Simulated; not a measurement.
Geometry relaxation of TiNH$_{4}$SCl$_{2}$F (part 1 of 2)

The run: geometry relaxation of TiNH$_{4}$SCl$_{2}$F. Method and program: RKS B3LYP-D4/def2-SVP.

The input holds or restrains some coordinates. It belongs to a series of runs on one base structure; here: pulled along the bonds that form and break, towards end B.

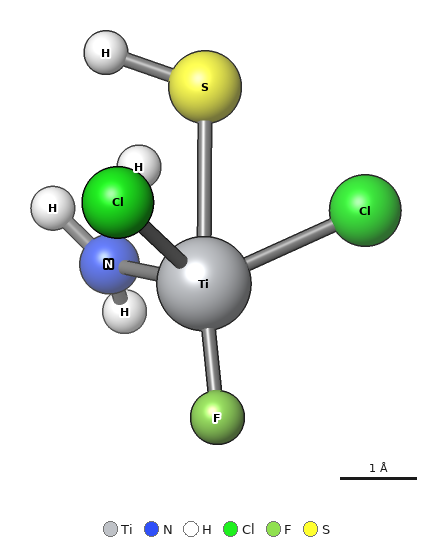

Fig. 1: The input geometry (ball-and-stick view, seen at a tilt). Sticks mark near contacts. Bond lengths as drawn: Cl–Ti 2.37 Å, F–Ti 1.83 Å, H–N 1.06 Å, H–S 1.40 Å, N–Ti 2.41 Å and S–Ti 2.70 Å.

### Key numbers

| quantity | value |
| --- | --- |
| outcome | converged under the restraints of the input |
| total energy | −63259.5064 eV |
| mean-field energy | −63258.9957 eV |
| largest force (length of the vector) at the end, held atoms and coordinates included | 1.041 eV/Å |
| hardware | 4 threads of Arm Neoverse V2, 24 GiB of memory available, shared host |
| wall time | 59 s (CPU time 3.7 min) |
| peak memory | 0.4 GiB |

### The input
```yaml
crystal:
  periodic: [false, false, false]
  atoms:
    - { symbol: Ti, position_ang: [0.0, 0.0, 0.0] }
    - { symbol: "N", position_ang: [0.0, 0.0, 2.41] }
    - { symbol: H, position_ang: [-0.877, -0.2713, 2.94] }
    - { symbol: H, position_ang: [0.877, 0.2713, 2.94] }
    - { symbol: Cl, position_ang: [2.2349, 0.0, -0.7892] }
    - { symbol: Cl, position_ang: [-1.1163, 1.9339, -0.7892] }
    - { symbol: F, position_ang: [-0.8619, -1.4933, -0.6094] }
    - { symbol: S, position_ang: [1.0122, 2.3539, 0.8514] }
    - { symbol: H, position_ang: [2.1086, 2.1156, 1.6886] }
    - { symbol: H, position_ang: [0.5314, 1.2359, 2.1183] }
basis:
  gaussian: { orbitals: def2-SVP }
hamiltonian:
  xc: b3lyp
  dispersion: d4
relax:
  f_tol: 0.15
  max_steps: 25
  restrain:
    - { distance: [0, 7], at: 2.4, k: 30.0 }
    - { distance: [9, 1], at: 1.06, k: 30.0 }
    - { distance: [0, 1], at: 3.26, k: 30.0 }
    - { distance: [9, 7], at: 2.6, k: 30.0 }
```

Launch command:
```bash
dft run input.yaml --threads 4 --pin off --max-ram 5120MiB --backend cpu --events-out ev --progress --plain --runs-dir out
```

### Log
```
The last accepted step is kept in [file] (removed where the run ends without a failure and the disk answers)
Engine: dft, aarch64-unknown-linux-gnu
Functional definition: B3LYP
  parameter a0 = 0.2
  parameter ax = 0.72
  parameter ac = 0.81
  exchange = (1 - a0 - ax)*slater_x + ax*b88_x + a0*exact_x
  correlation = (1 - ac)*vwn_rpa_c + ac*lyp_c
1436 factors; integrals over basis functions are off by at most 3.9e-4 eV
mean field evaluation 1: about -63241.1468 eV, gradient 7.5e1 eV
mean field evaluation 2: about -62682.6439 eV, gradient 4.2e2 eV
mean field evaluation 4: about -63179.6384 eV, gradient 1.9e2 eV
mean field evaluation 8: about -63255.0754 eV, gradient 5.0e-1 eV
mean field -63255.07738256 eV, -2324.5812179775 hartree, gradient 4.6e-5 eV, S^2 0.000000; 0 other end points of the search recorded, 0 dependent functions left out
the calculation of the forces begins
reference -63255.07775000 eV, -2324.5812314808 hartree; 46, 46 occupied and 87, 87 virtual orbitals, 1436 factors
relax step   1: F+E_penalty+E_count = -63255.62958020 eV  Δ(F+E_penalty+E_count) = +0.000e0 eV  max|allowed force component| = 2.554e0 eV/Å  E_restraint = 24.35749813 eV  max|allowed force component, restraints' pulls added| = 2.402e1 eV/Å  Δτ_max = 0.0000 Å  (59 SCF iters, accepted)
  distance Ti 0 - S 7 = 2.7001 Å
  distance H 9 - N 1 = 1.3766 Å
  distance Ti 0 - N 1 = 2.4100 Å
  distance H 9 - S 7 = 1.7567 Å
these checks for a lower state are left out or cut short: starts, cluster_reference, orbital_swaps, neighbouring_geometries, increment
1436 factors; integrals over basis functions are off by at most 2.5e-4 eV
mean field evaluation 16: about -63255.0574 eV, gradient 3.2e-1 eV
mean field -63255.05967450 eV, -2324.5805672184 hartree, gradient 1.3e-5 eV, S^2 0.000000; 0 other end points of the search recorded, 0 dependent functions left out
[... from here on the field's lines of each further geometry are left out, up to the last ...]
relax step   2: F+E_penalty+E_count = -63255.60245824 eV  Δ(F+E_penalty+E_count) = +2.712e-2 eV  max|allowed force component| = 4.009e0 eV/Å  E_restraint = 10.41961847 eV  max|allowed force component, restraints' pulls added| = 1.458e1 eV/Å  Δτ_max = 0.1948 Å  (58 SCF iters, accepted)
relax step   3: F+E_penalty+E_count = -63256.00445072 eV  Δ(F+E_penalty+E_count) = -4.020e-1 eV  max|allowed force component| = 3.624e0 eV/Å  E_restraint = 3.08702598 eV  max|allowed force component, restraints' pulls added| = 6.785e0 eV/Å  Δτ_max = 0.1947 Å  (46 SCF iters, accepted)
relax step   4: F+E_penalty+E_count = -63256.87659730 eV  Δ(F+E_penalty+E_count) = -8.721e-1 eV  max|allowed force component| = 3.954e0 eV/Å  E_restraint = 0.31054857 eV  max|allowed force component, restraints' pulls added| = 3.688e0 eV/Å  Δτ_max = 0.1946 Å  (47 SCF iters, accepted)
relax step   5: F+E_penalty+E_count = -63257.18135387 eV  Δ(F+E_penalty+E_count) = -3.048e-1 eV  max|allowed force component| = 1.248e1 eV/Å  E_restraint = 0.00680779 eV  max|allowed force component, restraints' pulls added| = 1.248e1 eV/Å  Δτ_max = 0.1947 Å  (45 SCF iters, accepted)
relax step   6: F+E_penalty+E_count = -63258.52971802 eV  Δ(F+E_penalty+E_count) = -1.348e0 eV  max|allowed force component| = 2.112e0 eV/Å  E_restraint = 0.00583165 eV  max|allowed force component, restraints' pulls added| = 2.217e0 eV/Å  Δτ_max = 0.1945 Å  (45 SCF iters, accepted)
relax step   7: F+E_penalty+E_count = -63258.87165374 eV  Δ(F+E_penalty+E_count) = -3.419e-1 eV  max|allowed force component| = 1.517e0 eV/Å  E_restraint = 0.00885420 eV  max|allowed force component, restraints' pulls added| = 1.102e0 eV/Å  Δτ_max = 0.1948 Å  (43 SCF iters, accepted)
relax step   8: F+E_penalty+E_count = -63259.12159687 eV  Δ(F+E_penalty+E_count) = -2.499e-1 eV  max|allowed force component| = 7.065e-1 eV/Å  E_restraint = 0.02217826 eV  max|allowed force component, restraints' pulls added| = 5.501e-1 eV/Å  Δτ_max = 0.1968 Å  (43 SCF iters, accepted)
relax step   9: F+E_penalty+E_count = -63259.25007646 eV  Δ(F+E_penalty+E_count) = -1.285e-1 eV  max|allowed force component| = 6.353e-1 eV/Å  E_restraint = 0.01908469 eV  max|allowed force component, restraints' pulls added| = 4.373e-1 eV/Å  Δτ_max = 0.1950 Å  (44 SCF iters, accepted)
relax step  10: F+E_penalty+E_count = -63259.28844974 eV  Δ(F+E_penalty+E_count) = -3.837e-2 eV  max|allowed force component| = 8.391e-1 eV/Å  E_restraint = 0.01453793 eV  max|allowed force component, restraints' pulls added| = 8.336e-1 eV/Å  Δτ_max = 0.1949 Å  (37 SCF iters, accepted)
relax step  11: F+E_penalty+E_count = -63259.34345781 eV  Δ(F+E_penalty+E_count) = -5.501e-2 eV  max|allowed force component| = 7.927e-1 eV/Å  E_restraint = 0.01345850 eV  max|allowed force component, restraints' pulls added| = 8.275e-1 eV/Å  Δτ_max = 0.1926 Å  (42 SCF iters, accepted)
relax step  12: F+E_penalty+E_count = -63259.40369110 eV  Δ(F+E_penalty+E_count) = -6.023e-2 eV  max|allowed force component| = 7.391e-1 eV/Å  E_restraint = 0.01605616 eV  max|allowed force component, restraints' pulls added| = 2.240e-1 eV/Å  Δτ_max = 0.1998 Å  (41 SCF iters, accepted)
relax step  13: F+E_penalty+E_count = -63259.43477481 eV  Δ(F+E_penalty+E_count) = -3.108e-2 eV  max|allowed force component| = 7.865e-1 eV/Å  E_restraint = 0.01635386 eV  max|allowed force component, restraints' pulls added| = 2.047e-1 eV/Å  Δτ_max = 0.1370 Å  (37 SCF iters, accepted)
relax step  14: F+E_penalty+E_count = -63259.47623583 eV  Δ(F+E_penalty+E_count) = -4.146e-2 eV  max|allowed force component| = 8.875e-1 eV/Å  E_restraint = 0.01917685 eV  max|allowed force component, restraints' pulls added| = 2.511e-1 eV/Å  Δτ_max = 0.1946 Å  (37 SCF iters, accepted)
relax step  15: F+E_penalty+E_count = -63259.49106480 eV  Δ(F+E_penalty+E_count) = -1.483e-2 eV  max|allowed force component| = 9.496e-1 eV/Å  E_restraint = 0.02216483 eV  max|allowed force component, restraints' pulls added| = 3.473e-1 eV/Å  Δτ_max = 0.1923 Å  (41 SCF iters, accepted)
relax step  16: F+E_penalty+E_count = -63259.49915075 eV  Δ(F+E_penalty+E_count) = -8.086e-3 eV  max|allowed force component| = 8.811e-1 eV/Å  E_restraint = 0.02130945 eV  max|allowed force component, restraints' pulls added| = 2.546e-1 eV/Å  Δτ_max = 0.0587 Å  (35 SCF iters, accepted)
the calculation of the forces begins
reference -63258.99565754 eV, -2324.7252119271 hartree; 46, 46 occupied and 87, 87 virtual orbitals, 1437 factors
relax step  17: F+E_penalty+E_count = -63259.50602624 eV  Δ(F+E_penalty+E_count) = -6.875e-3 eV  max|allowed force component| = 8.670e-1 eV/Å  E_restraint = 0.02049192 eV  max|allowed force component, restraints' pulls added| = 1.380e-1 eV/Å  Δτ_max = 0.0894 Å  (37 SCF iters, accepted)
```

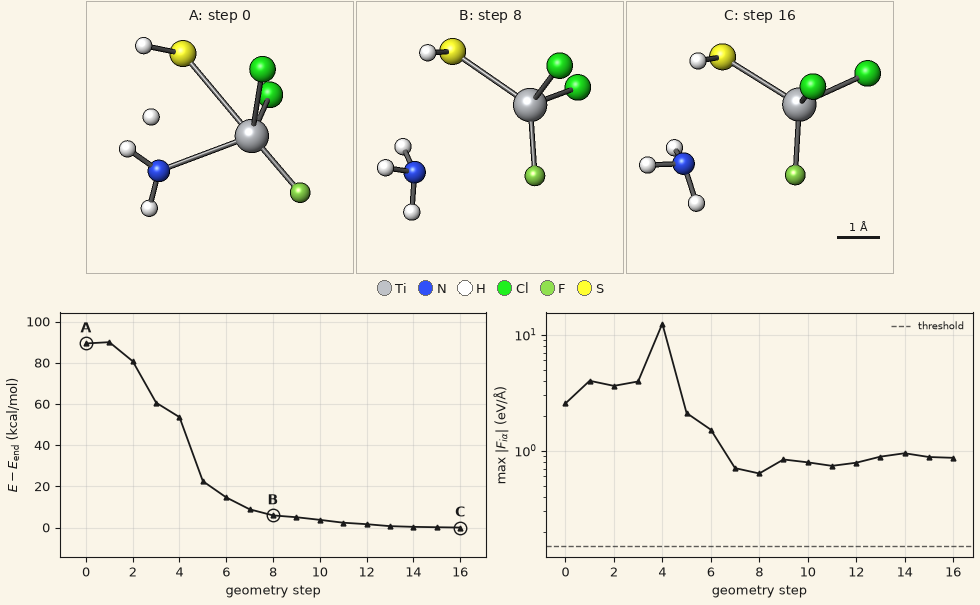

Fig. 2: Frames of the restrained relaxation (ball-and-stick view, seen on its broad side) above the curves, on which the letters mark them (the first geometry is step 0 here and step 1 in the log).

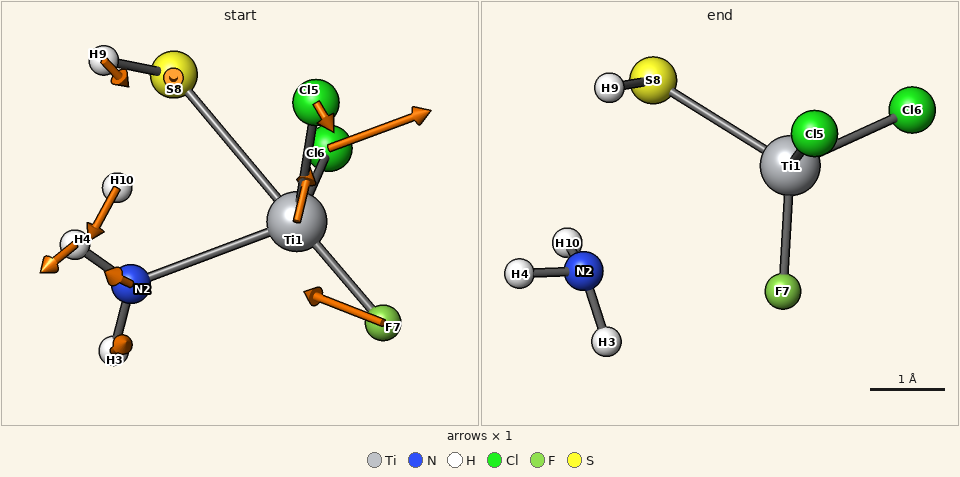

Fig. 3: Before (left) and after (right) the restrained relaxation, at one scale (ball-and-stick view, seen on its broad side). The orange arrows give the displacements, at true length. The energy falls by 89.4 kcal/mol in 16 geometry steps. Largest force component: 2.6 eV/Å at the start, 0.87 eV/Å at the end. The atom that moves furthest after the best rigid fit is Cl6 (1.61 Å). By element the largest moves are Cl 1.61 Å, F 1.50 Å, H 0.86 Å, Ti 0.85 Å, N 0.59 Å, S 0.54 Å. Distances before and after: Ti1–N2 2.410 → 3.250 Å, N2–H10 1.377 → 1.039 Å, Ti1–S8 2.700 → 2.373 Å, Ti1–Cl6 2.368 → 2.172 Å. New bonds form: N2–H10 (1.38 → 1.04 Å). Bonds break: Ti1–N2 (2.41 → 3.25 Å). Among the angles that change: F7–Ti1–S8 173.5° → 111.5°, Cl6–Ti1–S8 64.5° → 102.8°, Cl5–Ti1–S8 75.6° → 113.0°. (Atoms are counted from 1 in the order of the input.)

```
  distance Ti 0 - S 7 = 2.3729 Å
  distance H 9 - N 1 = 1.0388 Å
  distance Ti 0 - N 1 = 3.2505 Å
  distance H 9 - S 7 = 2.6095 Å
1437 factors; integrals over basis functions are off by at most 6.3e-4 eV
mean field -63258.99528435 eV, -2324.7251982129 hartree, gradient 2.1e-5 eV, S^2 0.000000; 1 other end points of the search recorded, 0 dependent functions left out
the calculation of the forces begins
reference -63258.99565754 eV, -2324.7252119271 hartree; 46, 46 occupied and 87, 87 virtual orbitals, 1437 factors
Total energy: -63259.50639942 eV, -2324.7439813453 hartree
Atom 0 at     0.143787     0.724876    -0.439962 Å, force     0.177363     0.549016     0.866992 eV/Å
Atom 1 at     0.502371    -0.045640     2.697466 Å, force    -0.213126     0.685158    -0.271333 eV/Å
Atom 2 at    -0.274398    -0.703230     2.749999 Å, force    -0.052887    -0.030171     0.025383 eV/Å
Atom 3 at     1.079753    -0.185678     3.526548 Å, force     0.016146    -0.023841     0.017555 eV/Å
Atom 4 at     1.911396    -0.465728    -0.895388 Å, force    -0.009831     0.035651     0.009418 eV/Å
Atom 5 at    -0.656557     1.592344    -2.262995 Å, force    -0.009671    -0.013733    -0.008535 eV/Å
Atom 6 at    -1.133004    -0.227625     0.261177 Å, force     0.016381     0.054982    -0.084382 eV/Å
Atom 7 at     0.628351     2.634792     0.882096 Å, force    -0.066469    -0.529663    -0.675892 eV/Å
Atom 8 at     1.613244     1.914625     1.478033 Å, force    -0.037734     0.035755    -0.019822 eV/Å
Atom 9 at     0.093957     0.907264     2.763527 Å, force     0.179827    -0.763155     0.140616 eV/Å
Dipole moment:     0.045887    -0.118923     0.529025 e Å
```

### Trajectory as extended XYZ (Å, eV, eV/Å), 17 frames, from step=1 to step=17
```
10
Properties=species:S:1:pos:R:3:forces:R:3 step=1 energy=-63255.62958
Ti    0.0000    0.0000    0.0000    1.3648   1.2279   0.5314
N     0.0000    0.0000    2.4100    1.0860   0.9594  -1.8881
H    -0.8770   -0.2713    2.9400    1.5625   0.8358  -0.2643
H     0.8770    0.2713    2.9400   -1.1134  -2.1500   0.3689
Cl    2.2349    0.0000   -0.7892   -1.9349  -0.7975   0.3037
Cl   -1.1163    1.9339   -0.7892   -0.3655  -2.0730  -0.1794
F    -0.8619   -1.4933   -0.6094    0.8991   1.7225   0.8762
S     1.0122    2.3539    0.8514    1.1427  -0.4708   2.4254
H     2.1086    2.1156    1.6886   -0.0873   0.1426  -0.8612
H     0.5314    1.2359    2.1183   -2.5539   0.6031  -1.3126
```
